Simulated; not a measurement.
# What other settings do to the phonons of (AlAs)2(GaP)1 [001] superlattice, started as zinc blende, part 2 of 2

Which inputs matter for the phonons of (AlAs)2(GaP)1 [001] superlattice, started as zinc blende, and which break the run?

DFT PBE, scalar-relativistic, plane waves, PAW.

So far: The structure; Zone-centre response.

The structure was built from a prototype and need not be the compound's stable phase.

## (2) Zone-centre response (continued)

Without the LO-TO term. Patterns of degenerate modes are one choice out of their space. Modes at Γ, with each element's share of the kinetic energy:

```csv
mode,frequency (cm⁻¹),symmetry,Al %,As %,Ga %,P %
1,0.0,acoustic,18,49,23,10
2,0.0,acoustic,18,49,23,10
3,0.0,acoustic,18,49,23,10
4,83.1,B1,14,58,28,0
5,91.0,B2,25,65,7,3
6,94.2,B2,10,32,48,10
7,116.9,B1,46,13,2,38
8,170.7,A1,4,69,26,0
9,212.5,A1,12,49,21,18
10,241.7,B1,0,53,47,0
11,298.4,A1,17,14,30,40
12,308.5,B2,18,11,17,54
13,332.9,B2,62,22,2,14
14,333.3,B1,72,27,0,1
15,351.6,B2,66,22,3,9
16,366.7,A1,80,17,0,3
17,403.2,B1,49,0,0,50
18,406.4,A1,69,2,1,28
```

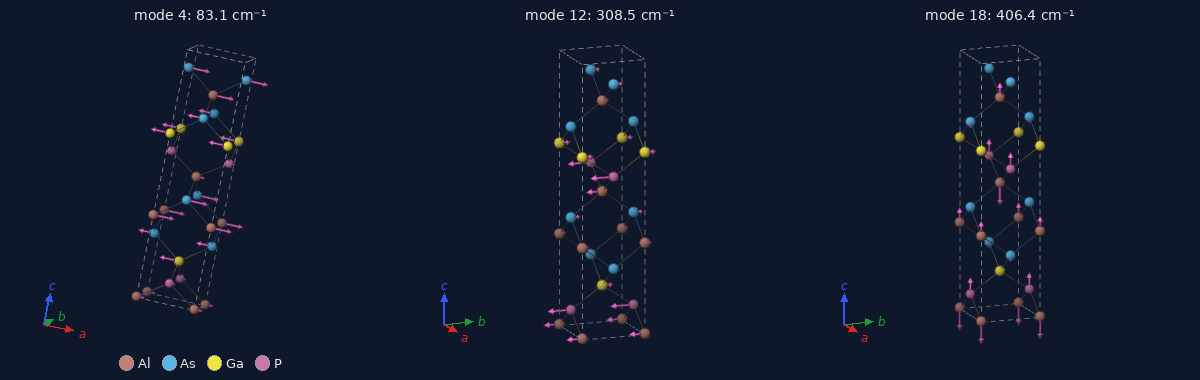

Displacement patterns of modes 4, 12 and 18 at Γ; arrows are exaggerated. Some periodic images of atoms are drawn too.

Before it was imposed, the acoustic sum rule was missed by 1.4e-4 eV/Å² and the charge sum rule by 0.0094 e. Small misses are needed for a sound result but don't prove that mesh and cutoff are converged. The lowest optical mode is real, 83.1 cm⁻¹.

The log warns of the k mesh: “the force constants stand on the 8×8×8 k-mesh, whose period is 9.53 times the interband length at k = (0.0000, 0.0000, 0.0000), direct gap 1.418 eV, under 14: take them and everything formed from them as unconverged”.

## (3) Test: Raman by displacements

The change under test: Raman by displacements. Against the base run the input also has a cap on SCF iterations.

input.yaml

```yaml
crystal:
  lattice:
    - [2.8288918193, 2.8288918193, 0.0]
    - [-2.8280233822, 2.8280233822, 0.0]
    - [2.8284576007, 0.0004342185, 8.4837094922]
  atoms:
    - { symbol: Al, position: [0.0039751517, -0.0039751517, -0.0079503033] }
    - { symbol: Al, position: [0.333494936, 0.666505064, 0.333010128] }
    - { symbol: As, position: [0.4187479385, 0.0812520615, 0.162504123] }
    - { symbol: As, position: [0.7484708738, 0.7515291262, 0.5030582525] }
    - { symbol: Ga, position: [0.6626140482, 0.3373859518, 0.6747719035] }
    - { symbol: P, position: [0.0826970518, 0.4173029482, 0.8346058965] }
kpoints:
  mp_grid: { grid: [8, 8, 8] }
hamiltonian:
  xc: pbe
scf:
  occupations: { method: fixed }
  max_iter: 70
output:
  eigenvalues: true
phonons:
  method: fd
  dielectric: true
  rigid_motions: translations
  supercell: [1, 1, 1]
  raman: true
```

Command:

```console
> dft run input.yaml --threads 8 --pin off --max-ram 14336MiB --backend cpu --events-out ev --progress --plain --runs-dir out
```

Numbers of over 12 decimals in the logs are rounded to 6 here.

Log:

```text
Error: invalid value for `phonons.raman`: set with method: fd — Raman tensors are formed of the response to a field inside a basis, which finite displacements do not solve; remove raman or use method: dfpt
```

Run time: 0.02 s. Hardware: 8 threads of Arm Neoverse V1, shared host; peak memory 0.027 GiB.

The program refused the input before any cycle.

The program's message: “Error: invalid value for `phonons.raman`: set with method: fd — Raman tensors are formed of the response to a field inside a basis, which finite displacements do not solve; remove raman or use method: …”

The fault put into the input: Raman tensors asked of finite displacements.

## (4) Results

```json
{
  "highest optical mode at the zone centre (no LO-TO term), base": "406 cm⁻¹",
  "lowest optical zone-centre mode, base": "83.1 cm⁻¹"
}
```

What this shows: With Raman by displacements the run was refused at the start: Raman tensors asked of finite displacements. With the field response the log warns that the k mesh is coarse for the force constants too, so the frequencies may not be converged. The starting cell was built on a prototype and not taken from a measurement, so the phase need not exist. These are harmonic frequencies at zero temperature: anharmonic shifts, linewidths and thermal expansion are left out.

[Logs are printed without paths, hosts, clocks, repeated set-up lines and the standing remarks that a program may print on its own settings, such as how far it seeks lower states.]

[Hosts, paths, dates, database ids (printed as entryN), source tags and the programs' standing remarks are cut or masked in the printed files.]
